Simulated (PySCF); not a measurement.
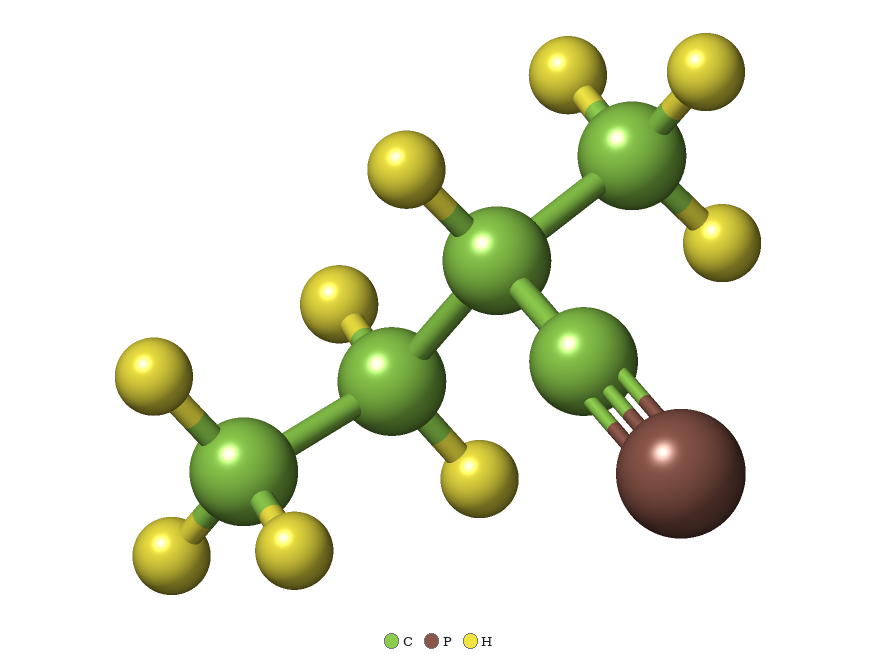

Figure drawn from computed geometries.

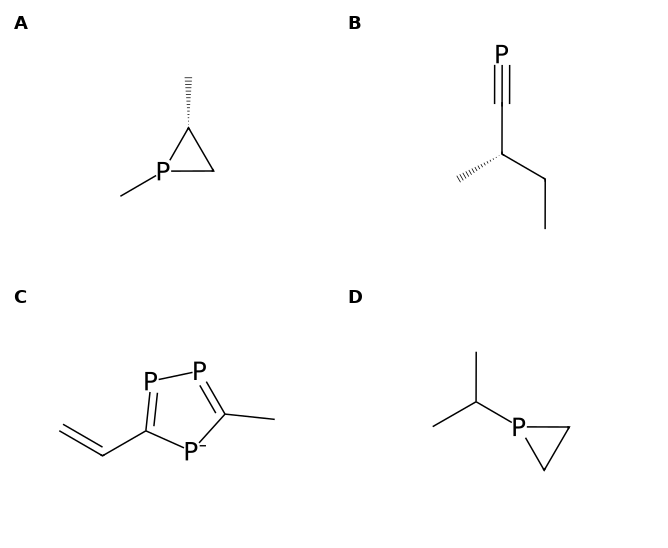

**Which structural formula matches the 3D model?**

B, `CC[C@H](C)C#P`.

Timing: 4 timed runs behind this (inputs of 14 to 17 atoms) needed 51 s to 1.9 min of wall time each, on one thread (processor not recorded).
